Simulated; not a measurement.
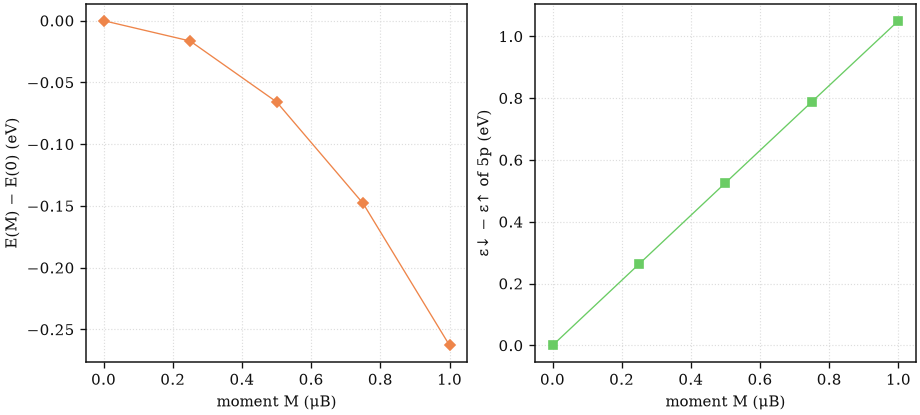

For Te³⁺ in [Kr] 4d10 5s2 5p1, the spin moment of the 5p shell is fixed at a series of values. Computed with the in-house radial solver: non-relativistic Kohn-Sham, PBE, spin-polarised, spherical densities, point nucleus. The plot shows the energy and the exchange splitting.

Question: Describe both curves.

Answer: The energy falls with the moment, to −0.263 eV at M = 1 μB, the largest moment run; with one electron or hole in the shell the exact energy would hardly depend on M, so most of the fall is the functional's fractional-spin error. A fit E = −I M²/4 gives an exchange integral I of about 1.1 eV, and the exchange splitting grows nearly in proportion to M, to 1.05 eV (1.1 eV per μB).

Timing: 5 timed runs behind this took 0.21 to 0.22 s of wall time each (median 0.21 s), on one thread (processor not recorded).
